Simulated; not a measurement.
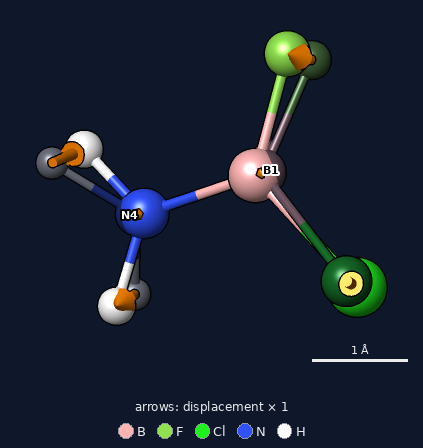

A relaxation of BNH₂ClF. The starting structure is drawn faded, the final one solid; orange arrows show the displacements, at their true length. The two geometries are superimposed by the best rigid fit.

Style: ball-and-stick. Shown at a tilt.

The run prepares the start of a later molecular dynamics calculation, from a guessed geometry.

The calculation used RKS LDA/def2-SVP. Settings: no spin polarisation; force threshold 0.02 eV/Å; at most 40 steps.

Describe the change and its energy.

The atom that moves furthest after the best rigid fit is an H atom (0.70 Å). Largest moves by element: H 0.70 Å, Cl 0.43 Å, F 0.43 Å, B 0.09 Å, N 0.09 Å. Among the contacts that change: B–N 1.550 → 1.389 Å, B–Cl 1.860 → 1.763 Å, H–N 1.060 → 1.022 Å, B–F 1.320 → 1.326 Å. Bond angles that change, for instance: H–N–H 120.0° → 115.7°, B–N–H 120.0° → 122.6°. Among other motions, groups turn about B–N by about 65°. Over 6 geometry steps the energy falls by 116.7 kJ/mol. The largest force component goes from 2.5 to 0.016 eV/Å.

Cost: the LDA/def2-SVP relaxation behind this (6 atoms in its input) needed 9.2 s (wall time) on one thread of Arm Neoverse V2, with a peak memory of 0.15 GiB. Command: `dft run input.yaml --threads 1 --pin off --max-ram 2048MiB --backend cpu --events-out ev --progress --plain --runs-dir out`. The host was shared with other jobs. The program was a development build.
